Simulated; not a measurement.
**Pb on Cu(110), ontop start, 2x2 cell: work function, bands and core levels**

Wanted: core-level shifts and unfolded surface bands for Pb on Cu(110), ontop start, 2x2 cell. Spin–orbit coupling is left out of the bands throughout.

Method: DFT, PBE, plane-wave PAW, scalar-relativistic; PAW set soft_1.

### Step 1. Set-up

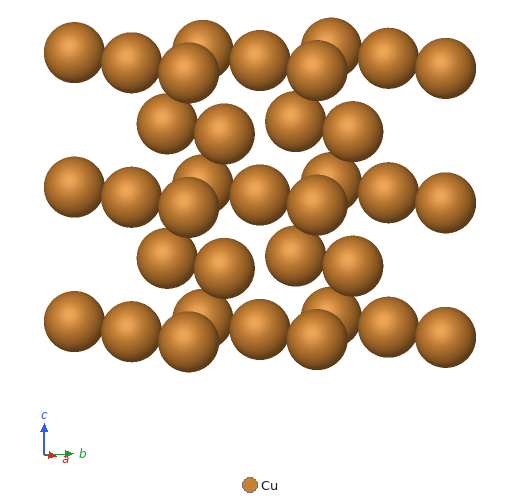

The cell as given, from the side, with the c axis up (copper orange). 2×2×1 cells are drawn. Some periodic images of atoms are drawn too.

The cell holds 5 atoms: 5 Cu. Its edges and angles: a = 3.630 Å, b = 2.567 Å, c = 20.134 Å, α = 90.0°, β = 90.0°, γ = 90.0°. It derives from Cu. Vacuum lies along c.

### Step 2. The clean face

The clean face is the reference for what the added atoms change.

input.yaml reads:

```yaml
crystal:
  lattice:
    - [3.63, 0.0, 0.0]
    - [0.0, 2.5667976157, 0.0]
    - [0.0, 0.0, 20.1335952314]
  atoms:
    - { symbol: Cu, position: [0.0, 0.0, 0.627488289] }
    - { symbol: Cu, position: [0.5, 0.5, 0.563744145] }
    - { symbol: Cu, position: [0.0, 0.0, 0.5] }
    - { symbol: Cu, position: [0.5, 0.5, 0.436255855] }
    - { symbol: Cu, position: [0.0, 0.0, 0.372511711] }
kpoints:
  mp_grid: { grid: [12, 16, 1] }
scf:
  occupations: { method: fermi_dirac, width: 0.05 }
  n_extra_bands: 12
hamiltonian:
  xc: pbe
  pseudopotentials: { kind: paw, paw: { folder: soft_1 } }
output:
  forces: true
  write_potential: true
  volumetric_format: []
  dos:
    projected: true
    de: 0.05
    e_range: [-30, 12]
    method: { smearing: { sigma: 0.1, scheme: gaussian } }
efield:
  axis: 3
  dipole_correction: true
relax:
  f_tol: 0.03
  max_steps: 50
  constraints: [{ sites: [2, 3, 4] }]
```

Started as:

```sh
$ dft run input.yaml --threads 8 --pin off --max-ram 40960MiB --backend cuda --events-out ev --progress --plain --runs-dir out
```

Numbers of over 12 decimals in the logs are rounded to 6 here.

The log of the run:

```text
The last accepted step is kept in <dir> (removed where the run ends without a failure and the disk answers)
scf.n_extra_bands = 12 over 48 filled bands (N_el = 95.0): the run solves 60 bands
Engine: dft, aarch64-unknown-linux-gnu
Pseudopotentials: kind: paw
Pseudopotential: Cu, paw, valence charge 19, recommended cutoff 420 eV (normal), soft_1/Cu.paw
Functional definition: PBE
  parameter kappa = 0.804
  parameter beta = 0.066725
  exchange = pbe_x(kappa = kappa, mu = beta*pi^2/3)
  correlation = pbe_c(beta = beta)
[...]
Crystal: 5 atoms, lattice volume = 187.594 Å³
Basis set: ecut = 420 eV, 3695 PW (Γ), exchange–correlation on 50×36×270 points (8 copies of the dense FFT grid, shifted against one another)
Bands: 60, of which v1, the nominal top of the filled ones, is band 48 counted from 1 (47 counted from 0)
Symmetry: 4 space group operations
k-points: 63 of 192
Non-local potential: Cu, projectors of the file, l = 0: 3, l = 1: 2, l = 2: 3, l = 3: 1
PAW form: soft (Blöchl's): semilocal exchange-correlation on the pseudo side does not see the compensation charge
PAW one-centre angular grid: Cu, 590 points (default); XC on 64 Gauss nodes
Initial density: superposition of atomic densities (neutral atoms: chi_scale 0, normalization atom)
Initial wavefunctions: pseudopotential atomic-orbital guess
[...]
Functional: x = pbe(κ = 0.804, μ = 0.219515), c = pbe(β = 0.066725)
SCF iter   1: F=—  HF=-33127.825492 eV  |F-HF|=—  |Δ(HF+E_count)|=         —  Δρ=1.35e-1  dr2=2.11e1  ethr=3.10e-3  p=0.000 e·Å  D=3.31e-13 V/Å  ΔV_dip=-0.00 eV  dr2_dipole=3.85e-9  V_vac-E_F(+/−)=4.33/4.33 eV  ⟨swp⟩=9.3  Hψ=17376  notcnv=0  defer=54
efield: sawtooth ramp at fractional position 0.9500 (placed from the atoms, in the widest stretch of the axis that holds none; the zero of the levels goes with the place), width 0.1000; the density the first Hamiltonian is built on has a dipole p = 0.000 e·Å; the dipole correction subtracts the counter field D = 3.31e-13 V/Å, which shifts the + side's vacuum level by -0.00 eV against the − side's; the planar-averaged density in the ramp window peaks in size at 1.6e-5 e/Å³
preconditioner: auto → LDOS  [metal: Δε(μ)=0.025 eV  Ē_g=7.973 eV  σ=0.050 eV  W_gap=0.12  n_scr=36 (ndim 8)  ℏωp=20.1 eV  f_vac=0.615  D(μ)=1.93/eV (n_scr^D=8)  β→1.0]
SCF iter   2: F=—  HF=-33151.650216 eV  |F-HF|=—  |Δ(HF+E_count)|=    2.38e1  Δρ=2.82e-1  dr2=8.10e1  ethr=3.10e-3  p=0.000 e·Å  D=4.76e-6 V/Å  ΔV_dip=-0.00 eV  dr2_dipole=8.54e-8  V_vac-E_F(+/−)=3.31/3.31 eV  ⟨swp⟩=4.2  Hψ=11562  notcnv=0  defer=63  recentre
[...]
SCF iter  10: F=-33124.052454 eV  HF=-33124.052454 eV  |F-HF|=6.64e-9  |Δ(HF+E_count)|=   2.67e-6  Δρ=2.73e-5  dr2=1.09e-6  ethr=2.37e-8  p=-0.000 e·Å  D=-6.03e-7 V/Å  ΔV_dip=0.00 eV  dr2_dipole=1.08e-11  V_vac-E_F(+/−)=4.34/4.34 eV  ⟨swp⟩=17.3  Hψ=35940  notcnv=0
SCF 1 converged in 10 iterations: F = -33124.052454 eV  dr2 = 1.09e-6
  greatest PAW one-centre occupation: 1.000 electrons in one spin orbital (limit 2), on the Cu atom at site 4 (counted from 0), in its partial waves of l = 0
relax step   1: F+E_penalty+E_count = -33124.05245387 eV  Δ(F+E_penalty+E_count) = +0.000e0 eV  max|allowed force component| = 4.149e-1 eV/Å  Δτ_max = 0.0000 Å  (10 SCF iters, dr2 threshold 2.25e-5 eV, accepted)
[...]
iter 1 solved again at ethr=6.84e-6 eV; its pass at ethr=3.10e-3 eV (dr2=6.50e-3 eV) is discarded
SCF iter   1: F=—  HF=-33124.069344 eV  |F-HF|=—  |Δ(HF+E_count)|=         —  Δρ=2.52e-3  dr2=6.15e-3  ethr=6.84e-6  p=-0.000 e·Å  D=-2.80e-7 V/Å  ΔV_dip=0.00 eV  dr2_dipole=1.87e-5  V_vac-E_F(+/−)=4.34/4.34 eV  ⟨swp⟩=2.1  Hψ=11702  notcnv=0  defer=315
efield: sawtooth ramp at fractional position 0.9500 (handed on by an earlier solve), width 0.1000; the density the first Hamiltonian is built on has a dipole p = -0.000 e·Å; the dipole correction subtracts the counter field D = -2.80e-7 V/Å, which shifts the + side's vacuum level by +0.00 eV against the − side's; the planar-averaged density in the ramp window peaks in size at 2.3e-5 e/Å³
preconditioner: auto → LDOS  [metal: Δε(μ)=0.009 eV  Ē_g=8.633 eV  σ=0.050 eV  W_gap=0.04  n_scr=36 (ndim 8)  ℏωp=20.1 eV  f_vac=0.617  D(μ)=2.20/eV (n_scr^D=8)  β→1.0]
[...]
SCF 2 converged in 6 iterations: F = -33124.068048 eV  dr2 = 1.23e-6
[...]
relax step   2: F+E_penalty+E_count = -33124.06804817 eV  Δ(F+E_penalty+E_count) = -1.559e-2 eV  max|allowed force component| = 2.619e-1 eV/Å  Δτ_max = 0.0352 Å  (6 SCF iters, dr2 threshold 1.08e-5 eV, accepted)
[...]
SCF 3 converged in 8 iterations: F = -33124.078587 eV  dr2 = 1.86e-6
relax step   3: F+E_penalty+E_count = -33124.07858684 eV  Δ(F+E_penalty+E_count) = -1.054e-2 eV  max|allowed force component| = 1.576e-2 eV/Å  Δτ_max = 0.0498 Å  (8 SCF iters, dr2 threshold 4.29e-6 eV, accepted)
[...]
SCF 4 converged in 4 iterations: F = -33124.078589 eV  dr2 = 5.35e-8
relax step   4: F+E_penalty+E_count = -33124.07858878 eV  Δ(F+E_penalty+E_count) = -1.937e-6 eV  max|allowed force component| = 1.533e-2 eV/Å  Δτ_max = 0.0000 Å  (4 SCF iters, accepted)
[...]
SCF converged after 4 iterations
Free energy (F): -33124.078589 eV
Harris-Foulkes:  -33124.078589 eV  (|F-HF|=5.32e-9)
Internal energy: -33124.061593 eV  (E = F + TS)
E sigma→0 (E₀):  -33124.070091 eV
Entropy (-TS):   -0.016996 eV (-3.399 meV/atom)
Fermi energy:    2.187792 eV
Dipole field:    D = -0.001943 V/Å  (p = -0.002014 e·Å, saw-weighted, corrected)
Work function:   Φ+ = 4.3863 eV   Φ− = 4.3471 eV
Levels:          The Fermi level and band energies are counted from a zero that moves with the ramp; work functions are not
--- Per-component energies (eV) ---
  E_band       = -3154.382106
  E_kinetic    = 1304.810447
  E_local      = -162184.276362  (includes V_loc(G=0)·N_el)
  E_nonlocal   = 4464.694619
  E_hartree    = 78714.385320
  E_xc         = -339.806098
  E_vxc        = -438.330836  (∫ρ·V_xc dr)
  E_paw        = -9087.330587  (= ΣΔE_a)
  E_vpaw       = -3730.075441  (= ΣTr[D̂ρ^β])
  E_aug_tail   = 0.004822  (compensation charges beyond the density's cutoff)
  E_efield     = 0.000002  (sawtooth field / dipole correction)
  E_vefield    = -0.001497  (∫n·V_field dr)
  E_ewald      = 54003.456245
  E_smearing   = -0.016996  (= −TS)
  E_closure    = -0.000000  (closes the sum)
  Σ components = -33124.078589   (vs F -33124.078589, Δ=0.00e0)
--- Forces (eV/Å), atoms counted from 1 ---
  atom   1  Cu     0.00000000     0.00000000     0.01532797
  atom   2  Cu     0.00000000     0.00000000     0.00066124
  atom   3  Cu     0.00000000     0.00000000    -0.11633433
  atom   4  Cu     0.00000000     0.00000000    -0.32863638
  atom   5  Cu     0.00000000     0.00000000     0.42903469
  max |Σ_I F_I| component: 5.32e-5 eV/Å
--- Band table (eV; the first three rows and the last of 63) ---
  k-point 0: bands = [... 44 lower, 0.6844, 0.7630, 0.8547, 1.0153, 2.7515, 4.8683, 5.2465, 6.5717, ... 8 higher]
  k-point 1: bands = [... 44 lower, 0.6661, 0.7824, 0.8040, 1.0602, 2.8446, 5.0541, 5.3358, 6.6596, ... 8 higher]
  k-point 2: bands = [... 44 lower, 0.6296, 0.6740, 0.8293, 1.1831, 3.1148, 5.5687, 5.5990, 6.9217, ... 8 higher]
  k-point 62: bands = [... 44 lower, 0.8976, 2.4191, 2.6410, 4.8004, 5.2436, 6.1334, 6.2637, 6.8772, ... 8 higher]
--- Relaxed structure (4 steps of the walk, 4 accepted, 0 SCFs on fresh bases) ---
  F+E_penalty+E_count = -33124.07858878 eV   max|allowed force component| = 1.533e-2 eV/Å
  atoms:
    - { symbol: Cu, position: [0.0, 0.0, 0.623266] }
    - { symbol: Cu, position: [0.5, 0.5, 0.565948] }
    - { symbol: Cu, position: [0.0, 0.0, 0.500000] }
    - { symbol: Cu, position: [0.5, 0.5, 0.436256] }
    - { symbol: Cu, position: [0.0, 0.0, 0.372512] }
```

It took 5 s on 1 × NVIDIA GB200 with 8 threads of Arm Neoverse V2, shared host; peak memory 1.4 GiB.

Step by step:

```csv
step,energy less that of the first step (eV),largest force component (eV/Å)
1,0.0000,0.4149
2,-0.0156,0.2619
3,-0.0261,0.0158
4,-0.0261,0.0153
```

Forces are held to the 4 operations that the run works with; a distortion that breaks them can't arise in this run.

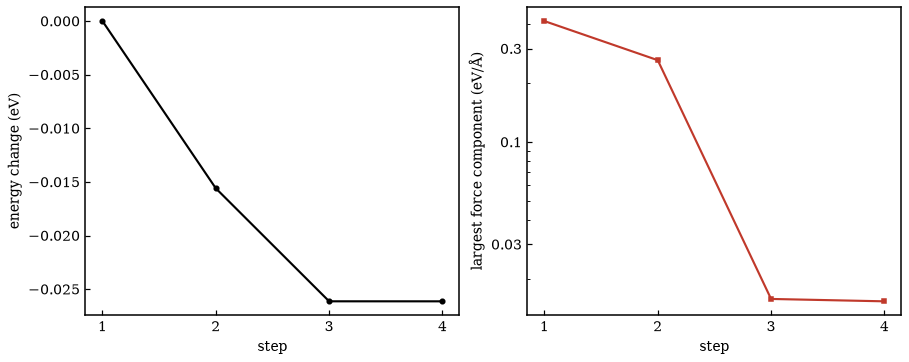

Energy and largest force along the relaxation.

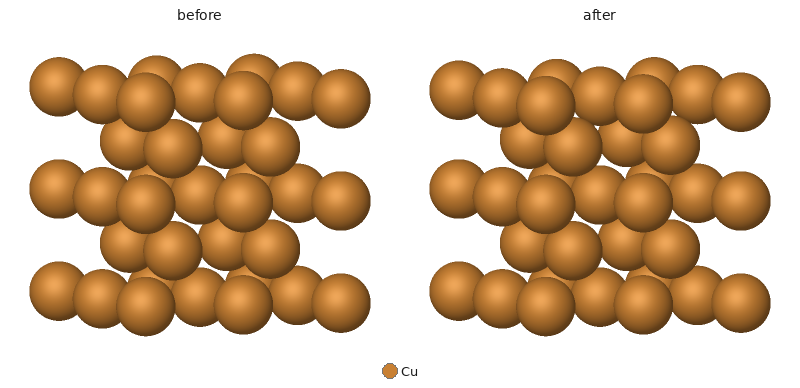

Before and after, at one scale.

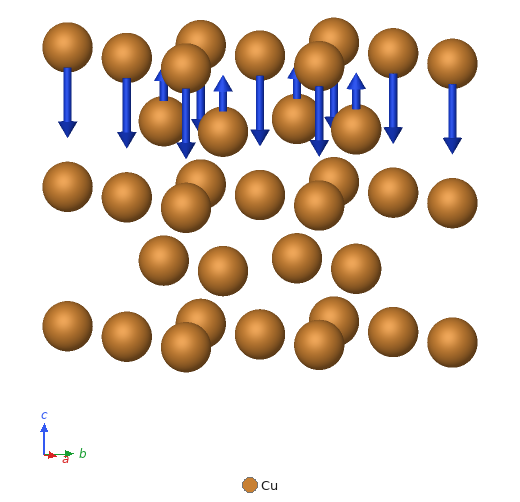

Displacements in the relaxation, exaggerated; the longest in the cell stands for 0.09 Å. 2×2×1 cells are drawn. Some periodic images of atoms are drawn too.

The atoms that moved most (Å):

```csv
atom,dx,dy,dz,length
Cu1,0.000,0.000,-0.085,0.085
Cu2,0.000,0.000,0.044,0.044
```

The relaxed structure:

```xyz
5
Lattice="3.6300 0.0000 0.0000 0.0000 2.5668 0.0000 0.0000 0.0000 20.1336" Properties=species:S:1:pos:R:3
Cu    0.0000    0.0000   12.5486
Cu    1.8150    1.2834   11.3946
Cu    0.0000    0.0000   10.0668
Cu    1.8150    1.2834    8.7834
Cu    0.0000    0.0000    7.5000
```

This step gave:

```
free energy                                    : -33124.0786 eV
energy at zero smearing                        : -33124.0701 eV
smearing term TS                               : 0.01700 eV
Fermi energy                                   : 2.188 eV
symmetry operations                            : 4
zero of energy                                 : Fermi level
share of occupied states in no projected shell : 0.0127 of the occupied states in the window
DOS at the Fermi level                         : 2.159 states/eV/cell
work function, upper face                      : 4.385 eV
work function, lower face                      : 4.348 eV
```

Maxima picked by a test of local sharpness, so broad peaks and shoulders can be missing; peaks within 0.45 eV of a curve's cut are left out. Valence peaks, by row:

```csv
photon energy (eV),binding energy (eV),height (% of the maximum within 13 eV),main shell,its share (%)
21.2,2.65,72.63,Cu 3d,99.8
21.2,1.6,100,Cu 3d,99.91
40.8,2.6,64.85,Cu 3d,99.87
40.8,1.6,100,Cu 3d,99.94
900,2.65,74.63,Cu 3d,99.49
900,1.6,100,Cu 3d,99.73
1487,2.65,75.36,Cu 3d,98.91
1487,1.6,100,Cu 3d,99.41
5415,3.8,45.39,Cu 3d,79.22
5415,2.65,78.82,Cu 3d,90.56
5415,1.6,100,Cu 3d,94.53
5415,0.15,15.76,Cu 4s,77.58
```

The planar mean, electrostatic potential oscillates, so the rows of the table below give means over windows of 1.19 Å about each position, cut where the curve ends. Its maxima inside the range that stand out by 2 % of the span (Å: eV): 8.2: -7.42, 9.4: -7.57, 10.7: -6.79, 11.9: -9.76. Its minima: 7.6: -10.7, 8.8: -11.4, 10.0: -11.4, 11.5: -11.6, 12.5: -11.2.

From the Fermi level. Planar mean, electrostatic potential against z; means over each step:

```csv
z (Å),"planar mean, electrostatic potential (eV)"
0.59,4.36
1.78,4.35
2.97,4.35
4.17,4.34
5.35,4.19
6.54,0.620
7.73,-8.97
8.93,-9.59
10.12,-9.49
11.30,-9.86
12.49,-9.38
13.69,2.07
14.88,4.29
16.06,4.38
17.25,4.39
18.44,4.39
19.63,4.38
```

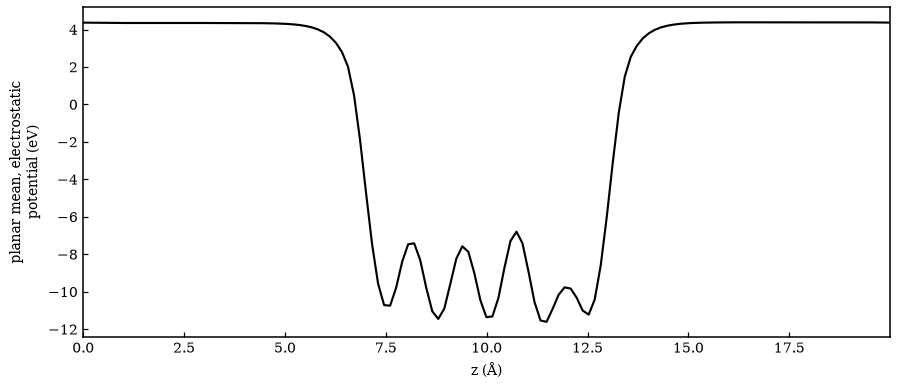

Planar mean, electrostatic potential against z.

Recipe: projected DOS times atomic cross section and asymmetry factor (unpolarised light, 60° from the beam), occupied states only, Fermi edge at 300 K, a Lorentzian width of 0.05 eV growing by 0.05 eV per eV of binding energy, and a resolution of 0.15 eV. Each atom is damped by exp[−depth/(λ cos θ)], θ = 75° from the normal, λ from the universal curve. Curves are cut 10 eV under the photon energy, above any shell that the free atom's threshold puts out of reach, or at the lower edge of the window: 10.2 eV at 21.2 eV, 10.2 eV at 40.8 eV, 10.2 eV at 900 eV, 10.2 eV at 1486.7 eV and 10.2 eV at 5414.7 eV. Matrix elements of the solid and inelastic losses aren't modelled, nor non-dipole terms, which matter above 3 keV.

Share of each shell in the spectrum's area (%), by photon energy:

```csv
shell,21.2 eV,40.8 eV,900 eV,1486.7 eV,5414.7 eV
Cu 4s,0.4,0.4,1.8,3.8,28.3
Cu 3d,99.5,99.6,98.2,96.1,71.4
```

At the Fermi level the DOS is 2.16 states/eV a cell.

(Continued in part 2 of 5.)

[Logs are printed without paths, hosts, clocks, repeated set-up lines and the standing remarks that a program may print on its own settings, such as how far it seeks lower states.]

[Hosts, paths, dates, database ids (printed as entryN), source tags and the programs' standing remarks are cut or masked in the printed files.]

[Maps of the electrostatic potential energy from the program leave out the sawtooth potential of an applied field or a dipole correction, so their vacuum need not be flat; work functions include it.]
